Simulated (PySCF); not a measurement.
## Run report: BH3O3, excited-state calculation

The run: excited-state calculation of BH3O3. Method and program: TDDFT (HCTH407)/pc-0, RKS (PySCF 2.14.0).

The geometry comes from this level: PBE0-D4/def2-TZVP.

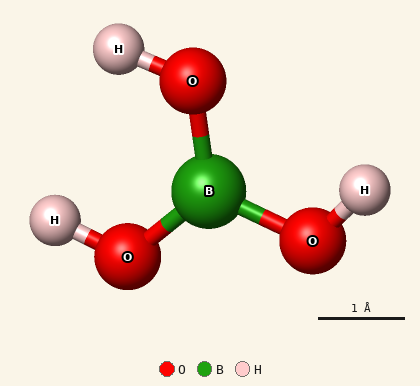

The structure (ball-and-stick view, seen at an oblique angle). Bond lengths as drawn: B–O 1.36 to 1.38 Å and H–O 0.96 Å.

Results in brief

| quantity | value |
| --- | --- |
| outcome | converged |
| total energy | −251.650801 hartree |
| basis functions | 42 |
| HOMO | −7.22 eV |
| LUMO | 0.13 eV |
| dipole moment | 3.80 D |
| hardware | 1 thread of Intel Xeon (Sapphire Rapids), 192 GiB of memory available, shared host |
| wall time | 23 s |
| peak memory | 0.32 GiB |

Input (job.py)
```python
# OB(O)O
from pyscf import gto, dft, tdscf

mol = gto.M(
    atom=[
    ('O', (-1.109700, 0.802600, 0.321900)),
    ('B', (-0.012200, -0.006800, 0.228700)),
    ('O', (0.501200, -0.469300, 1.400100)),
    ('O', (0.600700, -0.381300, -0.945400)),
    ('H', (-1.457400, 1.118600, -0.511500)),
    ('H', (1.266800, -1.028200, 1.254500)),
    ('H', (0.210500, -0.035700, -1.748300)),
],
    basis='pc-0',
    verbose=3,
    charge=0,
    max_memory=1860,
    spin=0,
)

calc0 = dft.RKS(mol)
calc0.xc = 'hcth407'
calc0 = calc0.density_fit(auxbasis='def2-universal-jkfit')
calc0.kernel()

etot = calc0.e_tot
print(f'total energy: {etot:.8f} hartree')

td = calc0.TDDFT()
td.nstates = 10
td.singlet = False
td.kernel()
td.analyze()
roots = td.e * 27.211386
```

Command:
```bash
OMP_NUM_THREADS=1 python job.py
```

What the program printed
```
converged SCF energy = -251.650800956451
total energy: -251.65080096 hartree
Excitation energies (eV)
[7.26651684 7.62851825 7.78658263 8.21200481 8.32248465 8.78629895
 9.07244747 9.28046941 9.44003694 9.51458733]

** Triplet excitation energies and oscillator strengths **
```

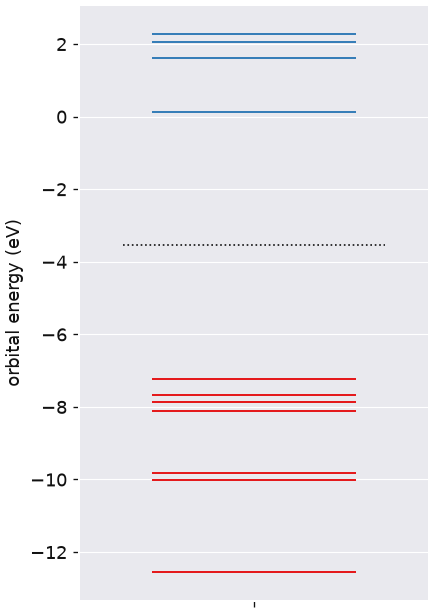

Orbital energies near the frontier; the dotted line parts filled from empty levels, and levels within 0.02 eV of each other stand side by side. Highest filled −7.22 eV, lowest empty 0.13 eV, 7.35 eV apart.
